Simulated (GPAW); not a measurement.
# CdGeAs₂: crystal density minus free atoms

CdGeAs₂, tetragonal, space group I4̄2d (No. 122); a = 6.061 Å and c = 11.437 Å. Plotted is the density by PBE in GPAW (a 450 eV cutoff and 4 × 4 × 4 k-points) minus the superposed densities of free spherical atoms, in a plane that holds the shortest As–Ge distance. The cell and the atoms were relaxed with PBE first. Red marks more electrons than in the free atoms, blue fewer; grey discs hide the 0.65 Å about each nucleus in or near the plane.

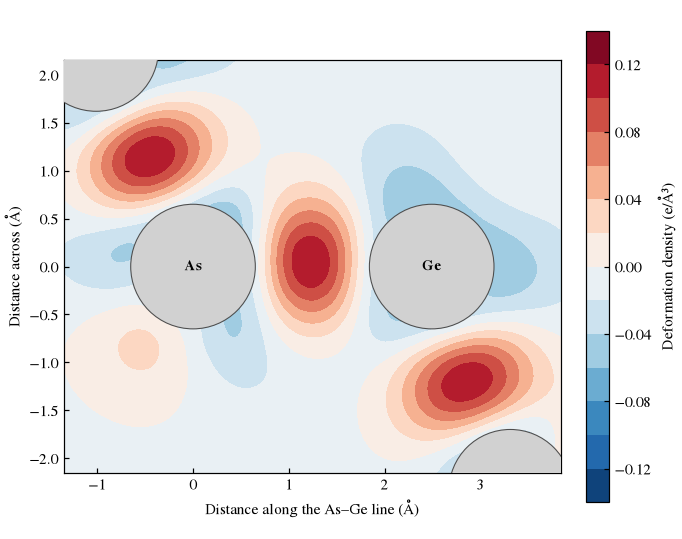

As and Ge are 2.49 Å apart, and the deformation density between them is highest about halfway, at 0.127 e/Å³. Such a ridge between two nuclei is what a covalent bond looks like: electrons are shared there. Counted over the region closer to an atom than to any other, the charges are As −0.17 e, Ge +0.09 e and Cd +0.25 e (positive where electrons were lost). In the whole cell, more than half an ångström from the nuclei, the deformation density runs from −0.068 to 0.129 e/Å³.

Unless a measurement is named, the values are calculated.

The run (GPAW, SCF and density, PBE, CdGeAs2, 8 atoms, k-mesh 4×4×4, cutoff 450 eV) took 45 s on 4 MPI ranks of Arm Neoverse N1, shared host.
